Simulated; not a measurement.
# GaNH4SCl2: molecular dynamics (part 1 of 4)

- system: GaNH4SCl2
- method: RKS B3LYP-D4/def2-SVP

It belongs to a series of runs on one base structure; here: dynamics from the highest image of the converged band. Figures and captions count atoms from 1; the log counts them from 0 in places.

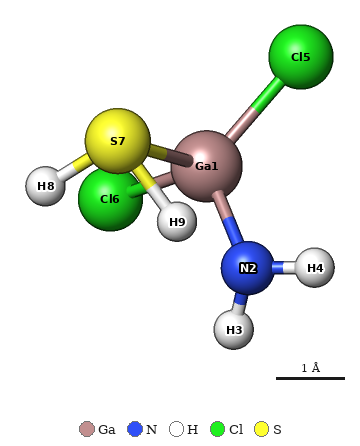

The structure as given in the input (ball-and-stick view, seen at a tilt; atoms are numbered from 1 in the order of the input). Sticks mark near contacts.

**The input**
```yaml
crystal:
  periodic: [false, false, false]
  atoms:
    - { symbol: Ga, position_ang: [-0.08224, 0.263228, 0.157753] }
    - { symbol: "N", position_ang: [-0.117106, 0.095649, 2.070257] }
    - { symbol: H, position_ang: [-0.835044, -0.527325, 2.443688] }
    - { symbol: H, position_ang: [0.77067, -0.149173, 2.512374] }
    - { symbol: Cl, position_ang: [1.859012, 0.149438, -0.788872] }
    - { symbol: Cl, position_ang: [-1.841038, -0.517015, -0.844717] }
    - { symbol: S, position_ang: [-0.575733, 2.661514, 0.757936] }
    - { symbol: H, position_ang: [-1.912864, 2.476807, 0.649189] }
    - { symbol: H, position_ang: [-0.446758, 1.688474, 1.873795] }
basis:
  gaussian: { orbitals: def2-SVP }
hamiltonian:
  xc: b3lyp
  dispersion: d4
md:
  timestep: 0.5
  n_steps: 200
  ensemble: nve
  temperature: 300.0
  initial_velocities: maxwell_boltzmann
  seed: 2480
```

Run on 4 threads of Arm Neoverse V2, 24 GiB of memory available, shared host.

Launch command:
```bash
dft run input.yaml --threads 4 --pin off --max-ram 5120MiB --backend cpu --events-out ev --progress --plain --runs-dir out
```

**Log**
```
Engine: dft, aarch64-unknown-linux-gnu
Functional definition: B3LYP
  parameter a0 = 0.2
  parameter ax = 0.72
  parameter ac = 0.81
  exchange = (1 - a0 - ax)*slater_x + ax*b88_x + a0*exact_x
  correlation = (1 - ac)*vwn_rpa_c + ac*lyp_c
1220 factors; integrals over basis functions are off by at most 5.4e-4 eV
mean field evaluation 1: about -89794.2019 eV, gradient 6.0e1 eV
mean field evaluation 2: about -89777.5658 eV, gradient 1.0e2 eV
mean field evaluation 4: about -89801.1311 eV, gradient 6.3e0 eV
mean field evaluation 8: about -89801.2221 eV, gradient 2.4e-1 eV
mean field evaluation 16: about -89801.2223 eV, gradient 1.2e-5 eV
mean field -89801.22225683 eV, -3300.1340484838 hartree, gradient 1.2e-5 eV, S^2 0.000000; 0 other end points of the search recorded, 0 dependent functions left out
the calculation of the forces begins
reference -89801.22251372 eV, -3300.1340579245 hartree; 46, 46 occupied and 74, 74 virtual orbitals, 1220 factors
md step     0: t =     0.00 fs  T =   300.0 K  F+E_penalty+E_count = -89801.71514869 eV  E_kin = 0.271446 eV  conserved = -89801.44370269 eV  (28 SCF iters)
these checks for a lower state are left out or cut short: starts, cluster_reference, orbital_swaps, neighbouring_geometries, increment
1220 factors; integrals over basis functions are off by at most 5.4e-4 eV
mean field -89801.21911296 eV, -3300.1339329489 hartree, gradient 1.0e-5 eV, S^2 0.000000; 0 other end points of the search recorded, 0 dependent functions left out
the calculation of the forces begins
reference -89801.21936981 eV, -3300.1339423879 hartree; 46, 46 occupied and 74, 74 virtual orbitals, 1220 factors
md step     1: t =     0.50 fs  T =   296.8 K  F+E_penalty+E_count = -89801.71217701 eV  E_kin = 0.268528 eV  conserved = -89801.44364861 eV  (30 SCF iters, 3 dispersion substeps)
[... from here on the SCF iterations and repeated set-up lines of each step are left out, up to the last step ...]
md step     2: t =     1.00 fs  T =   288.0 K  F+E_penalty+E_count = -89801.70412862 eV  E_kin = 0.260624 eV  conserved = -89801.44350414 eV  (30 SCF iters, 3 dispersion substeps)
md step     3: t =     1.50 fs  T =   276.2 K  F+E_penalty+E_count = -89801.69325244 eV  E_kin = 0.249926 eV  conserved = -89801.44332615 eV  (31 SCF iters, 3 dispersion substeps)
md step     4: t =     2.00 fs  T =   264.3 K  F+E_penalty+E_count = -89801.68229888 eV  E_kin = 0.239108 eV  conserved = -89801.44319054 eV  (31 SCF iters, 3 dispersion substeps)
md step     5: t =     2.50 fs  T =   254.4 K  F+E_penalty+E_count = -89801.67336318 eV  E_kin = 0.230213 eV  conserved = -89801.44315031 eV  (25 SCF iters, 3 dispersion substeps)
md step     6: t =     3.00 fs  T =   247.4 K  F+E_penalty+E_count = -89801.66706953 eV  E_kin = 0.223862 eV  conserved = -89801.44320738 eV  (25 SCF iters, 3 dispersion substeps)
md step     7: t =     3.50 fs  T =   242.3 K  F+E_penalty+E_count = -89801.66253323 eV  E_kin = 0.219219 eV  conserved = -89801.44331467 eV  (24 SCF iters, 3 dispersion substeps)
md step     8: t =     4.00 fs  T =   237.2 K  F+E_penalty+E_count = -89801.65807019 eV  E_kin = 0.214663 eV  conserved = -89801.44340756 eV  (25 SCF iters, 3 dispersion substeps)
md step     9: t =     4.50 fs  T =   230.7 K  F+E_penalty+E_count = -89801.65219175 eV  E_kin = 0.208753 eV  conserved = -89801.44343854 eV  (25 SCF iters, 3 dispersion substeps)
md step    10: t =     5.00 fs  T =   222.1 K  F+E_penalty+E_count = -89801.64435657 eV  E_kin = 0.200962 eV  conserved = -89801.44339425 eV  (25 SCF iters, 3 dispersion substeps)
md step    11: t =     5.50 fs  T =   212.1 K  F+E_penalty+E_count = -89801.63520025 eV  E_kin = 0.191907 eV  conserved = -89801.44329350 eV  (25 SCF iters, 3 dispersion substeps)
md step    12: t =     6.00 fs  T =   202.3 K  F+E_penalty+E_count = -89801.62626165 eV  E_kin = 0.183088 eV  conserved = -89801.44317352 eV  (25 SCF iters, 3 dispersion substeps)
md step    13: t =     6.50 fs  T =   194.9 K  F+E_penalty+E_count = -89801.61939964 eV  E_kin = 0.176323 eV  conserved = -89801.44307630 eV  (25 SCF iters, 3 dispersion substeps)
md step    14: t =     7.00 fs  T =   191.3 K  F+E_penalty+E_count = -89801.61612676 eV  E_kin = 0.173091 eV  conserved = -89801.44303568 eV  (25 SCF iters, 3 dispersion substeps)
md step    15: t =     7.50 fs  T =   192.3 K  F+E_penalty+E_count = -89801.61706939 eV  E_kin = 0.174002 eV  conserved = -89801.44306714 eV  (25 SCF iters, 3 dispersion substeps)
md step    16: t =     8.00 fs  T =   197.3 K  F+E_penalty+E_count = -89801.62172377 eV  E_kin = 0.178562 eV  conserved = -89801.44316129 eV  (25 SCF iters, 3 dispersion substeps)
md step    17: t =     8.50 fs  T =   204.8 K  F+E_penalty+E_count = -89801.62860765 eV  E_kin = 0.185323 eV  conserved = -89801.44328434 eV  (25 SCF iters, 3 dispersion substeps)
md step    18: t =     9.00 fs  T =   212.6 K  F+E_penalty+E_count = -89801.63579479 eV  E_kin = 0.192407 eV  conserved = -89801.44338742 eV  (31 SCF iters, 3 dispersion substeps)
md step    19: t =     9.50 fs  T =   219.1 K  F+E_penalty+E_count = -89801.64168290 eV  E_kin = 0.198260 eV  conserved = -89801.44342268 eV  (31 SCF iters, 3 dispersion substeps)
md step    20: t =    10.00 fs  T =   223.7 K  F+E_penalty+E_count = -89801.64573171 eV  E_kin = 0.202367 eV  conserved = -89801.44336478 eV  (28 SCF iters, 3 dispersion substeps)
md step    21: t =    10.50 fs  T =   227.3 K  F+E_penalty+E_count = -89801.64885018 eV  E_kin = 0.205625 eV  conserved = -89801.44322511 eV  (31 SCF iters, 3 dispersion substeps)
md step    22: t =    11.00 fs  T =   232.3 K  F+E_penalty+E_count = -89801.65320111 eV  E_kin = 0.210148 eV  conserved = -89801.44305351 eV  (30 SCF iters, 3 dispersion substeps)
md step    23: t =    11.50 fs  T =   241.5 K  F+E_penalty+E_count = -89801.66143157 eV  E_kin = 0.218517 eV  conserved = -89801.44291482 eV  (30 SCF iters, 3 dispersion substeps)
md step    24: t =    12.00 fs  T =   257.3 K  F+E_penalty+E_count = -89801.67569591 eV  E_kin = 0.232846 eV  conserved = -89801.44284949 eV  (30 SCF iters, 3 dispersion substeps)
md step    25: t =    12.50 fs  T =   280.9 K  F+E_penalty+E_count = -89801.69705051 eV  E_kin = 0.254201 eV  conserved = -89801.44284902 eV  (30 SCF iters, 3 dispersion substeps)
md step    26: t =    13.00 fs  T =   312.5 K  F+E_penalty+E_count = -89801.72560764 eV  E_kin = 0.282748 eV  conserved = -89801.44285979 eV  (30 SCF iters, 3 dispersion substeps)
md step    27: t =    13.50 fs  T =   352.0 K  F+E_penalty+E_count = -89801.76135270 eV  E_kin = 0.318528 eV  conserved = -89801.44282426 eV  (30 SCF iters, 3 dispersion substeps)
md step    28: t =    14.00 fs  T =   400.4 K  F+E_penalty+E_count = -89801.80504854 eV  E_kin = 0.362322 eV  conserved = -89801.44272628 eV  (30 SCF iters, 3 dispersion substeps)
md step    29: t =    14.50 fs  T =   459.7 K  F+E_penalty+E_count = -89801.85854106 eV  E_kin = 0.415915 eV  conserved = -89801.44262595 eV  (30 SCF iters, 3 dispersion substeps)
md step    30: t =    15.00 fs  T =   531.9 K  F+E_penalty+E_count = -89801.92394182 eV  E_kin = 0.481261 eV  conserved = -89801.44268125 eV  (30 SCF iters, 3 dispersion substeps)
md step    31: t =    15.50 fs  T =   617.0 K  F+E_penalty+E_count = -89802.00139158 eV  E_kin = 0.558236 eV  conserved = -89801.44315524 eV  (30 SCF iters, 3 dispersion substeps)
md step    32: t =    16.00 fs  T =   708.5 K  F+E_penalty+E_count = -89802.08540187 eV  E_kin = 0.641031 eV  conserved = -89801.44437062 eV  (30 SCF iters, 3 dispersion substeps)
md step    33: t =    16.50 fs  T =   789.2 K  F+E_penalty+E_count = -89802.16063548 eV  E_kin = 0.714128 eV  conserved = -89801.44650749 eV  (30 SCF iters, 3 dispersion substeps)
md step    34: t =    17.00 fs  T =   830.4 K  F+E_penalty+E_count = -89802.20040583 eV  E_kin = 0.751325 eV  conserved = -89801.44908125 eV  (30 SCF iters, 3 dispersion substeps)
md step    35: t =    17.50 fs  T =   801.4 K  F+E_penalty+E_count = -89802.17539988 eV  E_kin = 0.725120 eV  conserved = -89801.45027990 eV  (30 SCF iters, 3 dispersion substeps)
md step    36: t =    18.00 fs  T =   699.6 K  F+E_penalty+E_count = -89802.08048900 eV  E_kin = 0.632978 eV  conserved = -89801.44751066 eV  (30 SCF iters, 3 dispersion substeps)
md step    37: t =    18.50 fs  T =   582.0 K  F+E_penalty+E_count = -89801.96775815 eV  E_kin = 0.526636 eV  conserved = -89801.44112184 eV  (28 SCF iters, 3 dispersion substeps)
md step    38: t =    19.00 fs  T =   548.5 K  F+E_penalty+E_count = -89801.93375520 eV  E_kin = 0.496335 eV  conserved = -89801.43741989 eV  (28 SCF iters, 3 dispersion substeps)
md step    39: t =    19.50 fs  T =   651.4 K  F+E_penalty+E_count = -89802.03075515 eV  E_kin = 0.589393 eV  conserved = -89801.44136169 eV  (27 SCF iters, 3 dispersion substeps)
md step    40: t =    20.00 fs  T =   833.5 K  F+E_penalty+E_count = -89802.20253196 eV  E_kin = 0.754167 eV  conserved = -89801.44836525 eV  (28 SCF iters, 3 dispersion substeps)
md step    41: t =    20.50 fs  T =   986.6 K  F+E_penalty+E_count = -89802.34453711 eV  E_kin = 0.892703 eV  conserved = -89801.45183447 eV  (28 SCF iters, 3 dispersion substeps)
md step    42: t =    21.00 fs  T =  1044.7 K  F+E_penalty+E_count = -89802.39629406 eV  E_kin = 0.945247 eV  conserved = -89801.45104662 eV  (28 SCF iters, 3 dispersion substeps)
md step    43: t =    21.50 fs  T =  1006.4 K  F+E_penalty+E_count = -89802.35913162 eV  E_kin = 0.910630 eV  conserved = -89801.44850126 eV  (28 SCF iters, 3 dispersion substeps)
md step    44: t =    22.00 fs  T =   904.5 K  F+E_penalty+E_count = -89802.26443083 eV  E_kin = 0.818368 eV  conserved = -89801.44606242 eV  (28 SCF iters, 3 dispersion substeps)
md step    45: t =    22.50 fs  T =   775.3 K  F+E_penalty+E_count = -89802.14584052 eV  E_kin = 0.701541 eV  conserved = -89801.44429970 eV  (29 SCF iters, 3 dispersion substeps)
md step    46: t =    23.00 fs  T =   647.6 K  F+E_penalty+E_count = -89802.02907801 eV  E_kin = 0.585942 eV  conserved = -89801.44313577 eV  (29 SCF iters, 3 dispersion substeps)
md step    47: t =    23.50 fs  T =   540.9 K  F+E_penalty+E_count = -89801.93179045 eV  E_kin = 0.489427 eV  conserved = -89801.44236357 eV  (30 SCF iters, 3 dispersion substeps)
md step    48: t =    24.00 fs  T =   468.8 K  F+E_penalty+E_count = -89801.86598376 eV  E_kin = 0.424147 eV  conserved = -89801.44183627 eV  (30 SCF iters, 3 dispersion substeps)
md step    49: t =    24.50 fs  T =   440.4 K  F+E_penalty+E_count = -89801.83995173 eV  E_kin = 0.398460 eV  conserved = -89801.44149142 eV  (30 SCF iters, 3 dispersion substeps)
md step    50: t =    25.00 fs  T =   461.7 K  F+E_penalty+E_count = -89801.85914019 eV  E_kin = 0.417799 eV  conserved = -89801.44134162 eV  (30 SCF iters, 3 dispersion substeps)
md step    51: t =    25.50 fs  T =   535.4 K  F+E_penalty+E_count = -89801.92591510 eV  E_kin = 0.484439 eV  conserved = -89801.44147654 eV  (29 SCF iters, 3 dispersion substeps)
md step    52: t =    26.00 fs  T =   658.8 K  F+E_penalty+E_count = -89802.03813988 eV  E_kin = 0.596066 eV  conserved = -89801.44207407 eV  (28 SCF iters, 3 dispersion substeps)
md step    53: t =    26.50 fs  T =   821.3 K  F+E_penalty+E_count = -89802.18650728 eV  E_kin = 0.743092 eV  conserved = -89801.44341487 eV  (28 SCF iters, 3 dispersion substeps)
md step    54: t =    27.00 fs  T =  1000.0 K  F+E_penalty+E_count = -89802.35067082 eV  E_kin = 0.904818 eV  conserved = -89801.44585262 eV  (28 SCF iters, 3 dispersion substeps)
md step    55: t =    27.50 fs  T =  1155.4 K  F+E_penalty+E_count = -89802.49498361 eV  E_kin = 1.045406 eV  conserved = -89801.44957763 eV  (29 SCF iters, 3 dispersion substeps)
md step    56: t =    28.00 fs  T =  1231.3 K  F+E_penalty+E_count = -89802.56798788 eV  E_kin = 1.114138 eV  conserved = -89801.45384945 eV  (30 SCF iters, 3 dispersion substeps)
md step    57: t =    28.50 fs  T =  1173.3 K  F+E_penalty+E_count = -89802.51729647 eV  E_kin = 1.061589 eV  conserved = -89801.45570742 eV  (30 SCF iters, 3 dispersion substeps)
md step    58: t =    29.00 fs  T =   978.6 K  F+E_penalty+E_count = -89802.33584858 eV  E_kin = 0.885421 eV  conserved = -89801.45042789 eV  (26 SCF iters, 3 dispersion substeps)
md step    59: t =    29.50 fs  T =   756.4 K  F+E_penalty+E_count = -89802.12307862 eV  E_kin = 0.684392 eV  conserved = -89801.43868711 eV  (29 SCF iters, 3 dispersion substeps)
md step    60: t =    30.00 fs  T =   690.2 K  F+E_penalty+E_count = -89802.05760338 eV  E_kin = 0.624463 eV  conserved = -89801.43314002 eV  (28 SCF iters, 3 dispersion substeps)
md step    61: t =    30.50 fs  T =   858.6 K  F+E_penalty+E_count = -89802.21845660 eV  E_kin = 0.776901 eV  conserved = -89801.44155575 eV  (27 SCF iters, 3 dispersion substeps)
md step    62: t =    31.00 fs  T =  1140.6 K  F+E_penalty+E_count = -89802.48459035 eV  E_kin = 1.032078 eV  conserved = -89801.45251229 eV  (28 SCF iters, 3 dispersion substeps)
md step    63: t =    31.50 fs  T =  1357.8 K  F+E_penalty+E_count = -89802.68440828 eV  E_kin = 1.228600 eV  conserved = -89801.45580806 eV  (28 SCF iters, 3 dispersion substeps)
md step    64: t =    32.00 fs  T =  1429.5 K  F+E_penalty+E_count = -89802.74656598 eV  E_kin = 1.293460 eV  conserved = -89801.45310634 eV  (28 SCF iters, 3 dispersion substeps)
md step    65: t =    32.50 fs  T =  1374.8 K  F+E_penalty+E_count = -89802.69291583 eV  E_kin = 1.243901 eV  conserved = -89801.44901447 eV  (29 SCF iters, 3 dispersion substeps)
md step    66: t =    33.00 fs  T =  1248.5 K  F+E_penalty+E_count = -89802.57546642 eV  E_kin = 1.129699 eV  conserved = -89801.44576756 eV  (29 SCF iters, 3 dispersion substeps)
md step    67: t =    33.50 fs  T =  1100.9 K  F+E_penalty+E_count = -89802.43983559 eV  E_kin = 0.996146 eV  conserved = -89801.44368937 eV  (29 SCF iters, 3 dispersion substeps)
md step    68: t =    34.00 fs  T =   966.4 K  F+E_penalty+E_count = -89802.31690782 eV  E_kin = 0.874438 eV  conserved = -89801.44246993 eV  (29 SCF iters, 3 dispersion substeps)
md step    69: t =    34.50 fs  T =   866.2 K  F+E_penalty+E_count = -89802.22553894 eV  E_kin = 0.783759 eV  conserved = -89801.44177990 eV  (30 SCF iters, 3 dispersion substeps)
md step    70: t =    35.00 fs  T =   812.6 K  F+E_penalty+E_count = -89802.17668562 eV  E_kin = 0.735272 eV  conserved = -89801.44141405 eV  (30 SCF iters, 3 dispersion substeps)
md step    71: t =    35.50 fs  T =   812.2 K  F+E_penalty+E_count = -89802.17621294 eV  E_kin = 0.734921 eV  conserved = -89801.44129204 eV  (31 SCF iters, 3 dispersion substeps)
md step    72: t =    36.00 fs  T =   867.1 K  F+E_penalty+E_count = -89802.22603541 eV  E_kin = 0.784585 eV  conserved = -89801.44145008 eV  (31 SCF iters, 3 dispersion substeps)
md step    73: t =    36.50 fs  T =   974.2 K  F+E_penalty+E_count = -89802.32353733 eV  E_kin = 0.881488 eV  conserved = -89801.44204890 eV  (30 SCF iters, 3 dispersion substeps)
md step    74: t =    37.00 fs  T =  1122.6 K  F+E_penalty+E_count = -89802.45918618 eV  E_kin = 1.015794 eV  conserved = -89801.44339247 eV  (30 SCF iters, 3 dispersion substeps)
md step    75: t =    37.50 fs  T =  1289.1 K  F+E_penalty+E_count = -89802.61231981 eV  E_kin = 1.166413 eV  conserved = -89801.44590678 eV  (30 SCF iters, 3 dispersion substeps)
md step    76: t =    38.00 fs  T =  1432.3 K  F+E_penalty+E_count = -89802.74584761 eV  E_kin = 1.295947 eV  conserved = -89801.44990033 eV  (27 SCF iters, 3 dispersion substeps)
md step    77: t =    38.50 fs  T =  1491.4 K  F+E_penalty+E_count = -89802.80417724 eV  E_kin = 1.349458 eV  conserved = -89801.45471918 eV  (29 SCF iters, 3 dispersion substeps)
md step    78: t =    39.00 fs  T =  1403.9 K  F+E_penalty+E_count = -89802.72745094 eV  E_kin = 1.270286 eV  conserved = -89801.45716522 eV  (29 SCF iters, 3 dispersion substeps)
md step    79: t =    39.50 fs  T =  1161.2 K  F+E_penalty+E_count = -89802.50232203 eV  E_kin = 1.050684 eV  conserved = -89801.45163805 eV  (29 SCF iters, 3 dispersion substeps)
md step    80: t =    40.00 fs  T =   881.0 K  F+E_penalty+E_count = -89802.23543394 eV  E_kin = 0.797103 eV  conserved = -89801.43833092 eV  (29 SCF iters, 3 dispersion substeps)
md step    81: t =    40.50 fs  T =   770.7 K  F+E_penalty+E_count = -89802.12928597 eV  E_kin = 0.697343 eV  conserved = -89801.43194308 eV  (28 SCF iters, 3 dispersion substeps)
md step    82: t =    41.00 fs  T =   920.4 K  F+E_penalty+E_count = -89802.27451891 eV  E_kin = 0.832794 eV  conserved = -89801.44172524 eV  (27 SCF iters, 3 dispersion substeps)
md step    83: t =    41.50 fs  T =  1190.5 K  F+E_penalty+E_count = -89802.53112256 eV  E_kin = 1.077220 eV  conserved = -89801.45390283 eV  (28 SCF iters, 3 dispersion substeps)
md step    84: t =    42.00 fs  T =  1382.7 K  F+E_penalty+E_count = -89802.70802125 eV  E_kin = 1.251064 eV  conserved = -89801.45695720 eV  (29 SCF iters, 3 dispersion substeps)
md step    85: t =    42.50 fs  T =  1415.9 K  F+E_penalty+E_count = -89802.73460706 eV  E_kin = 1.281165 eV  conserved = -89801.45344239 eV  (28 SCF iters, 3 dispersion substeps)
md step    86: t =    43.00 fs  T =  1320.8 K  F+E_penalty+E_count = -89802.64381653 eV  E_kin = 1.195083 eV  conserved = -89801.44873349 eV  (30 SCF iters, 3 dispersion substeps)
md step    87: t =    43.50 fs  T =  1162.7 K  F+E_penalty+E_count = -89802.49728523 eV  E_kin = 1.052061 eV  conserved = -89801.44522375 eV  (30 SCF iters, 3 dispersion substeps)
md step    88: t =    44.00 fs  T =   997.1 K  F+E_penalty+E_count = -89802.34530243 eV  E_kin = 0.902173 eV  conserved = -89801.44312986 eV  (30 SCF iters, 3 dispersion substeps)
md step    89: t =    44.50 fs  T =   859.3 K  F+E_penalty+E_count = -89802.21951337 eV  E_kin = 0.777521 eV  conserved = -89801.44199217 eV  (30 SCF iters, 3 dispersion substeps)
md step    90: t =    45.00 fs  T =   769.6 K  F+E_penalty+E_count = -89802.13776174 eV  E_kin = 0.696378 eV  conserved = -89801.44138352 eV  (30 SCF iters, 3 dispersion substeps)
md step    91: t =    45.50 fs  T =   739.0 K  F+E_penalty+E_count = -89802.10973906 eV  E_kin = 0.668642 eV  conserved = -89801.44109734 eV  (31 SCF iters, 3 dispersion substeps)
md step    92: t =    46.00 fs  T =   772.3 K  F+E_penalty+E_count = -89802.13990444 eV  E_kin = 0.698765 eV  conserved = -89801.44113969 eV  (31 SCF iters, 3 dispersion substeps)
md step    93: t =    46.50 fs  T =   868.3 K  F+E_penalty+E_count = -89802.22737167 eV  E_kin = 0.785689 eV  conserved = -89801.44168274 eV  (30 SCF iters, 3 dispersion substeps)
md step    94: t =    47.00 fs  T =  1017.1 K  F+E_penalty+E_count = -89802.36333508 eV  E_kin = 0.920305 eV  conserved = -89801.44303035 eV  (30 SCF iters, 3 dispersion substeps)
md step    95: t =    47.50 fs  T =  1194.9 K  F+E_penalty+E_count = -89802.52675190 eV  E_kin = 1.081187 eV  conserved = -89801.44556507 eV  (27 SCF iters, 3 dispersion substeps)
md step    96: t =    48.00 fs  T =  1359.4 K  F+E_penalty+E_count = -89802.67951221 eV  E_kin = 1.229996 eV  conserved = -89801.44951596 eV  (29 SCF iters, 3 dispersion substeps)
md step    97: t =    48.50 fs  T =  1448.9 K  F+E_penalty+E_count = -89802.76523099 eV  E_kin = 1.311017 eV  conserved = -89801.45421437 eV  (29 SCF iters, 3 dispersion substeps)
md step    98: t =    49.00 fs  T =  1399.6 K  F+E_penalty+E_count = -89802.72316080 eV  E_kin = 1.266417 eV  conserved = -89801.45674389 eV  (29 SCF iters, 3 dispersion substeps)
md step    99: t =    49.50 fs  T =  1196.1 K  F+E_penalty+E_count = -89802.53435322 eV  E_kin = 1.082227 eV  conserved = -89801.45212587 eV  (29 SCF iters, 3 dispersion substeps)
md step   100: t =    50.00 fs  T =   936.4 K  F+E_penalty+E_count = -89802.28754969 eV  E_kin = 0.847262 eV  conserved = -89801.44028763 eV  (29 SCF iters, 3 dispersion substeps)
```
